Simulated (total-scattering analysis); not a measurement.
# Structure factor of liquid C

The sample is liquid C at 4200 K, 600 atoms in a periodic box. The method: classical molecular dynamics, second-generation REBO (Brenner et al., J. Phys.: Condens. Matter 14, 783 (2002)). The density is 1.61 g/cm³, the mean pressure −1.5 GPa at fixed volume. All curves are averages over 3.0 ps. How it was made: 600 atoms placed at random at 1.61 g/cm³, melted at 6000 K for 4 ps, cooled at 400 K/ps. Whether it lies above its melting point isn't tested.

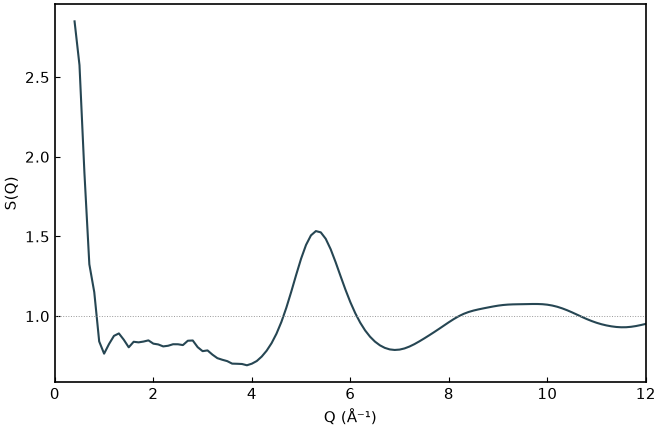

The highest peak, about 1.5, stands at 5.33 Å⁻¹. With a single element every pair has the same weight, so X-rays and neutrons give the same S(Q). The nearest neighbours lie 1.44 Å apart. A smaller peak comes before it, at 1.3 Å⁻¹. Another peak follows at 9.7 Å⁻¹. Towards small Q the curve rises again, to 2.8 at 0.4 Å⁻¹. Seen by X-rays, the sample isn't even over distances of 16 Å and more, which a box of this size shows only roughly.

Values given without a source come from calculations.

Measured cost: 1.7 min on 1 thread of Arm Neoverse V1, shared host (LAMMPS, dynamics of 57612 steps in all, C, 600 atoms).
